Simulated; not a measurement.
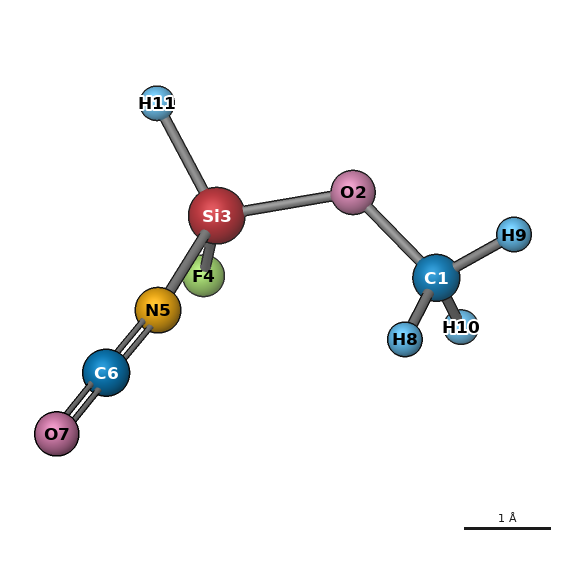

The view is orthographic, and the bar gives the scale. Computed geometry: PBE-D4/def2-SVP optimisation. No frequency run is at hand to confirm it as a minimum.

Give an XYZ file in the frame of the picture: x to the right, y up, z towards the viewer, origin at the mean of the atomic positions.

```xyz
11
C2H4FNO2Si
C    1.83   0.03  -0.02
O    0.86   1.02  -0.32
Si  -0.72   0.75  -0.68
F   -0.88   0.05  -2.14
N   -1.41  -0.35   0.46
C   -2.01  -1.08   1.21
O   -2.59  -1.79   1.96
H    1.47  -0.69   0.75
H    2.74   0.53   0.38
H    2.12  -0.55  -0.92
H   -1.42   2.06  -0.68
```

Timing: the calculation behind this (11 atoms in its input) took 23 s on 2 threads of AMD EPYC 7R13. The host was shared, and the program was a development build.
